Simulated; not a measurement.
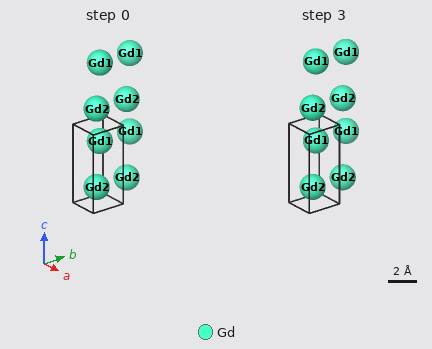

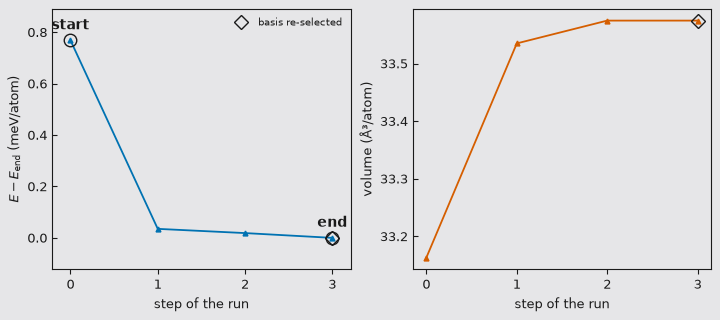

First and last geometry of a relaxation of solid Gd (built on the hcp type), with the history of the run. The picture is a spheres-only view of the cell of the calculation, repeated 1 × 2 × 2 with one cell outlined, seen slightly off an axis.

These are results of an electronic-structure code, DFT PBE, scalar-relativistic, plane waves, PAW, not measurements.

Input file:
```yaml
crystal:
  lattice:
    - [3.64, 0.0, 0.0]
    - [-1.82, 3.1523324698, 0.0]
    - [0.0, 0.0, 5.78032]
  atoms:
    - { symbol: Gd, position: [0.3333333333, 0.6666666667, 0.75], spin: 7.0 }
    - { symbol: Gd, position: [0.6666666667, 0.3333333333, 0.25], spin: 7.0 }
basis:
  ecutwfc: 600
  ecutrho_ratio: 5
kpoints:
  mp_grid: { grid: [14, 14, 8] }
hamiltonian:
  xc: pbe
scf:
  occupations: { method: gaussian, width: 0.05 }
output:
  forces: true
  stress: true
  eigenvalues: true
  populations: true
magnetization:
  spin_polarized: true
relax:
  f_tol: 0.01
  max_steps: 60
  cell: { stress_tol: 0.04 }
```

**Read the history and describe the run.**

It converged. The energy falls by 0.8 meV per atom in 2 accepted moves (3 points after the start). All forces vanish by symmetry, so only the cell relaxes. Pressure: 0.44 GPa at the start and 0.00 GPa at the end. At 1 point the geometry stayed and the basis and grid were re-selected for the new cell (energy shift of less than 0.05 meV per atom at most each time). The atoms keep their places relative to the cell (all moves are under 0.005 Å). The drawn cell changes as follows: a = b 3.640 → 3.646 Å (+0.2 %), c 5.780 → 5.831 Å (+0.9 %); the volume changes by +1.2 %. Among the contacts that change: Gd1–Gd2 3.573 → 3.596 Å, Gd1–Gd1 3.640 → 3.646 Å. The space group stays P6_3/mmc (No. 194). The run took of the order of 4 core-minutes on a shared host.
